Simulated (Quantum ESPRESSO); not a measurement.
# F-CC-F chair, 1 layer: a series in the field along the normal, part 2 of 4

Aim: how the results for F-CC-F chair, 1 layer change with the field along the normal.

Quantum ESPRESSO 7.5; plane-wave DFT, PBE, GBRV ultrasoft pseudopotentials.

So far. Step 2 (Relaxing cell and ions of the reference):  The last row is no step: it is a fresh SCF in the final cell with a new plane-wave basis, -1 meV from the row before.

## 3. SCF with pw.x, 0 V/Å

The self-consistent run of this member.

Level of this step: plane-wave DFT, PBE, GBRV ultrasoft pseudopotentials (Quantum ESPRESSO 7.5).

Input file m0.scf.in:

```
&control
  prefix = 'm0.scf'
  outdir = './out'
  pseudo_dir = './pseudo'
  calculation = 'scf'
  tprnfor = .true.
  tefield = .true.
  dipfield = .true.
/
&system
  ibrav = 0
  nat = 4
  ntyp = 2
  ecutwfc = 40
  ecutrho = 200
  occupations = 'smearing'
  smearing = 'fd'
  degauss = 0.002
  edir = 3
  emaxpos = 0.97
  eopreg = 0.04
  eamp = 0.0
  nbnd = 17
/
&electrons
  conv_thr = 1e-09
  mixing_beta = 0.4
  electron_maxstep = 120
  mixing_mode = 'plain'
/
ATOMIC_SPECIES
  F   18.9984  f_pbe_v1.4.uspp.F.UPF
  C   12.0110  c_pbe_v1.2.uspp.F.UPF
CELL_PARAMETERS angstrom
  2.59802602700000 0.00000000000000 0.00000000000000
  -1.29901301400000 2.24995653900000 0.00000000000000
  0.00000000000000 0.00000000000000 20.16666666700000
ATOMIC_POSITIONS crystal
  F   0.666666666700 0.333333333300 0.419481386700
  C   0.666666666700 0.333333333300 0.487883030800
  C   0.333333333300 0.666666666700 0.512116969200
  F   0.333333333300 0.666666666700 0.580518613300
K_POINTS automatic
  12 12 1 0 0 0
```

Started as:

```console
$ OMP_NUM_THREADS=1 mpirun -n 4 pw.x -nk 4 -in m0.scf.in > m0.scf.out
```

Log:

```text
[banner, memory and clock lines left out]
Program PWSCF v.7.5 starts
[citation notice left out]

[...]
bravais-lattice index     =            0
     lattice parameter (alat)  =       4.9096  a.u.
     unit-cell volume          =     795.5150 (a.u.)^3
     number of atoms/cell      =            4
     number of atomic types    =            2
     number of electrons       =        22.00
     number of Kohn-Sham states=           17
     kinetic-energy cutoff     =      40.0000  Ry
     charge density cutoff     =     200.0000  Ry
     scf convergence threshold =      1.0E-09
     mixing beta               =       0.4000
     number of iterations used =            8  plain     mixing
     Exchange-correlation= SLA  PW   PBE  PBE
                           (   1   4   3   4   0   0   0)

[...]
PseudoPot. # 1 for F  read from file:
     ./pseudo/f_pbe_v1.4.uspp.F.UPF
     Pseudo is Ultrasoft, Zval =  7.0
     Generated by new atomic code, or converted to UPF format
     Using radial grid of  799 points,  4 beta functions with:
                l(1) =   0
                l(2) =   0
                l(3) =   1
                l(4) =   1
     Q(r) pseudized with  8 coefficients,  rinner =    0.950   0.950   0.950

     PseudoPot. # 2 for C  read from file:
     ./pseudo/c_pbe_v1.2.uspp.F.UPF
     Pseudo is Ultrasoft + core correction, Zval =  4.0
     Generated by new atomic code, or converted to UPF format
     Using radial grid of  721 points,  4 beta functions with:
                l(1) =   0
                l(2) =   0
                l(3) =   1
                l(4) =   1
     Q(r) pseudized with  8 coefficients,  rinner =    1.100   1.100   1.100

     atomic species   valence    mass     pseudopotential
     F                 7.00    18.99840     F ( 1.00)
     C                 4.00    12.01100     C ( 1.00)

     No symmetry found

[...]
number of k points=    74  Fermi-Dirac smearing, width (Ry)=  0.0020
[...]
Dense  grid:    37815 G-vectors     FFT dimensions: (  24,  24, 180)

     Smooth grid:    27093 G-vectors     FFT dimensions: (  20,  20, 160)

     Initial potential from superposition of free atoms

     starting charge      21.9999, renormalised to      22.0000

     negative rho (up, down):  4.316E-04 0.000E+00

     Adding external electric field

     Computed dipole along edir(3) :
        Dipole                0.0000 Ry au,          0.0000 Debye
        Dipole field          0.0000 Ry au,

        Potential amp.       -0.0000 Ry
        Total length         36.5851 bohr

     Starting wfcs are   16 randomized atomic wfcs +    1 random wfcs

     per-process dynamical memory:    41.8 Mb

     Self-consistent Calculation

     iteration #  1     ecut=    40.00 Ry     beta= 0.40
     Davidson diagonalization with overlap
     ethr =  1.00E-02,  avg # of iterations =  7.0

     Threshold (ethr) on eigenvalues was too large:
     Diagonalizing with lowered threshold

     Davidson diagonalization with overlap
     ethr =  9.34E-04,  avg # of iterations =  2.2

     negative rho (up, down):  2.267E-04 0.000E+00

     Adding external electric field

     Computed dipole along edir(3) :
        Dipole                0.0000 Ry au,          0.0000 Debye
        Dipole field          0.0000 Ry au,

        Potential amp.       -0.0000 Ry
        Total length         36.5851 bohr

     total energy              =    -120.11858662 Ry
     estimated scf accuracy    <       0.20410899 Ry

     iteration #  2     ecut=    40.00 Ry     beta= 0.40
[...]
negative rho (up, down):  1.598E-04 0.000E+00

[...]
Dipole               -0.0000 Ry au,         -0.0000 Debye
[...]
total energy              =    -120.12897440 Ry
     estimated scf accuracy    <       0.04301194 Ry

     iteration #  3     ecut=    40.00 Ry     beta= 0.40
[...]
negative rho (up, down):  2.270E-04 0.000E+00

[...]
Dipole                0.0000 Ry au,          0.0000 Debye
[...]
total energy              =    -120.12979318 Ry
     estimated scf accuracy    <       0.00942715 Ry

     iteration #  4     ecut=    40.00 Ry     beta= 0.40
[...]
negative rho (up, down):  2.272E-04 0.000E+00

[...]
Dipole               -0.0000 Ry au,         -0.0000 Debye
[...]
total energy              =    -120.13041063 Ry
     estimated scf accuracy    <       0.00037041 Ry

     iteration #  5     ecut=    40.00 Ry     beta= 0.40
[...]
negative rho (up, down):  2.148E-04 0.000E+00

[...]
Dipole                0.0000 Ry au,          0.0000 Debye
[...]
total energy              =    -120.13045361 Ry
     estimated scf accuracy    <       0.00002451 Ry

     iteration #  6     ecut=    40.00 Ry     beta= 0.40
[...]
negative rho (up, down):  2.181E-04 0.000E+00

[...]
Dipole               -0.0000 Ry au,         -0.0001 Debye
[...]
total energy              =    -120.13045556 Ry
     estimated scf accuracy    <       0.00000380 Ry

     iteration #  7     ecut=    40.00 Ry     beta= 0.40
[...]
negative rho (up, down):  2.225E-04 0.000E+00

[...]
Dipole                0.0001 Ry au,          0.0002 Debye
[...]
total energy              =    -120.13045633 Ry
     estimated scf accuracy    <       0.00000021 Ry

     iteration #  8     ecut=    40.00 Ry     beta= 0.40
[...]
negative rho (up, down):  2.261E-04 0.000E+00

[...]
Dipole               -0.0000 Ry au,         -0.0001 Debye
[...]
total energy              =    -120.13045638 Ry
     estimated scf accuracy    <       0.00000003 Ry

     iteration #  9     ecut=    40.00 Ry     beta= 0.40
[...]
negative rho (up, down):  2.286E-04 0.000E+00

[...]
Dipole               -0.0000 Ry au,         -0.0000 Debye
[...]
total energy              =    -120.13045639 Ry
     estimated scf accuracy    <          8.2E-09 Ry

     iteration # 10     ecut=    40.00 Ry     beta= 0.40
[...]
negative rho (up, down):  2.327E-04 0.000E+00

[...]
Dipole                0.0000 Ry au,          0.0000 Debye
[...]
End of self-consistent calculation

          k = 0.0000 0.0000 0.0000 (  3341 PWs)   bands (ev):

   -29.7325 -29.2296 -20.5522 -13.1509 -10.1574  -8.3940  -8.3940  -7.2133
    -7.2133  -4.2501  -4.2501  -1.1161   3.1359   3.1463   3.1463   3.3741
     3.8019

          k = 0.0000 0.0962 0.0000 (  3331 PWs)   bands (ev):

   -29.6710 -29.1855 -20.4450 -13.0930 -10.2085  -8.8649  -8.5472  -7.3373
    -7.2389  -4.7014  -4.4119  -0.7526   3.1775   3.3644   3.6068   3.6069
     4.0075

[...]
the Fermi energy is    -2.6789 ev

!    total energy              =    -120.13045640 Ry
     estimated scf accuracy    <          1.7E-10 Ry
     smearing contrib. (-TS)   =       0.00000000 Ry
     internal energy E=F+TS    =    -120.13045640 Ry

     The total energy is F=E-TS. E is the sum of the following terms:
     one-electron contribution =   -1124.19288323 Ry
     hartree contribution      =     567.60682698 Ry
     xc contribution           =     -25.86915657 Ry
     ewald contribution        =     462.32475643 Ry
     electric field correction =       0.00000000 Ry

     convergence has been achieved in  10 iterations

     negative rho (up, down):  2.327E-04 0.000E+00

     Forces acting on atoms (cartesian axes, Ry/au):

     atom    1 type  1   force =     0.00000003    0.00000002   -0.00122525
     atom    2 type  2   force =    -0.00000001   -0.00000002   -0.00024120
     atom    3 type  2   force =     0.00000001    0.00000001    0.00023955
     atom    4 type  1   force =    -0.00000003   -0.00000001    0.00122690

     Total force =     0.001767     Total SCF correction =     0.000016

[...]
```

Run time: 12 s. Hardware: 4 MPI ranks of Intel Xeon Platinum 8488C (Sapphire Rapids), shared host; peak memory 0.35 GiB; 46 s of CPU time.

Read from the output:

```
free energy                          : -1634.4581 eV
Fermi energy                         : -2.679 eV
dipole along the normal              : 0 e·Å
valence top, on the run's zero       : -4.250 eV
conduction bottom, on the run's zero : -1.116 eV
gap by band count                    : 3.134 eV
```

## 4. Potential by pp.x, 0 V/Å

plot_num = 11 writes the bare and Hartree potential, from which vacuum levels or, in a crystal, the mean potential are read.

Input file m0.pot.in:

```
&inputpp
  prefix = 'm0.scf'
  outdir = './out'
  filplot = 'm0.pot.dat'
  plot_num = 11
/
```

Started as:

```console
$ OMP_NUM_THREADS=1 mpirun -n 4 pp.x -in m0.pot.in > m0.pot.out
```

Log:

```text
[banner, memory and clock lines left out]
Program POST-PROC v.7.5 starts

          URL

     ./out/m0.scf.save/

     IMPORTANT: XC functional enforced from input :
     Exchange-correlation= PBE
                           (   1   4   3   4   0   0   0)
     Any further DFT definition will be discarded
     Please, verify this is what you really want

     negative rho (up, down):  2.327E-04 0.000E+00

     Adding external electric field

     Computed dipole along edir(3) :
        Dipole                0.0000 Ry au,          0.0000 Debye
        Dipole field          0.0000 Ry au,

        Potential amp.       -0.0000 Ry
        Total length         36.5851 bohr

     Calling punch_plot, plot_num =  11

     Adding external electric field

     Computed dipole along edir(3) :
        Dipole                0.0000 Ry au,          0.0000 Debye
        Dipole field          0.0000 Ry au,

        Potential amp.       -0.0000 Ry
        Total length         36.5851 bohr

     Writing data to file  m0.pot.dat
     Message from routine chdens:
     namelist plot not found or invalid, exiting
```

Wall time 1.3 s (4 MPI ranks); peak memory 0.09 GiB; 4.3 s of CPU time.

Read from the output:

| Property | Result |
| --- | --- |
| slope of the potential above | 5.75e-5 eV/Å |
| upper vacuum line continued to the top atoms, over the valence top | 7.877 eV |
| slope of the potential below | -3.33e-5 eV/Å |
| lower vacuum line continued to the bottom atoms, over the valence top | 7.877 eV |
| vacuum level at the upper face over the valence top of the mesh | 7.877 eV |
| vacuum level at the lower face over the valence top of the mesh | 7.877 eV |

Electrostatic potential energy of an electron, with the sawtooth; zero at the highest filled level of the SCF mesh. Table of potential energy, planar mean by z:

| z (Å) | potential energy, planar mean (eV) |
| --- | --- |
| 0 | 7.88 |
| 2 | 7.88 |
| 4 | 7.88 |
| 6 | 7.88 |
| 8 | 3.20 |
| 10 | -19.0 |
| 12 | -0.754 |
| 14 | 7.88 |
| 16 | 7.88 |
| 18 | 7.88 |
| 20 | 7.88 |

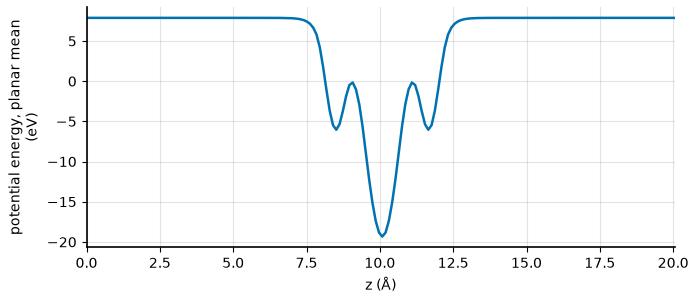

Potential energy, planar mean, plotted against z.

(Part 2 of 4 ends here.)

[Logs are printed without paths, hosts, clocks, repeated set-up lines and the standing remarks that a program may print on its own settings, such as how far it seeks lower states.]

[Hosts, paths, dates, database ids (printed as entryN), source tags and the programs' standing remarks are cut or masked in the printed files.]

[Maps of the electrostatic potential energy from the unnamed code leave out the sawtooth potential of an applied field or a dipole correction, so their vacuum need not be flat; planar profiles and work functions include it.]
